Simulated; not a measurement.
# How the atoms of LaBi vibrate

LaBi, hexagonal, space group P6₃/mmc (No. 194), a = 4.575 Å and c = 8.058 Å. Drawn are two of the zone-centre modes. The arrows give direction and relative size of each atom's displacement. Modes computed with PBEsol by density-functional perturbation theory on 2 × 2 × 1 wavevectors (a plane-wave cutoff of 420 eV and 10 × 10 × 6 k-points), at the computed lattice constants.

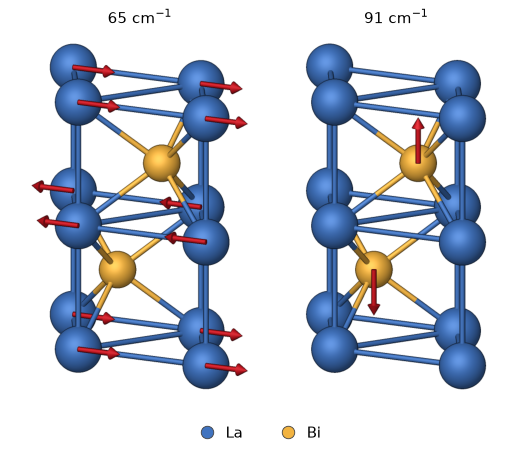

The mode at 65 cm⁻¹ is twofold, so the motion can also point elsewhere; in it only La atoms move. The mode at 91 cm⁻¹: the La atoms stay at rest and the Bi atoms move.

The structure was drawn up for calculations; no measured crystal of this kind stands behind it.

Cost of the run (DFPT phonons, PBEsol, LaBi, 4 atoms, k-mesh 10×10×6, cutoff 420 eV, q-mesh 2×2×1): 9.3 min of wall time on 4 threads of Arm Neoverse V2, shared host.
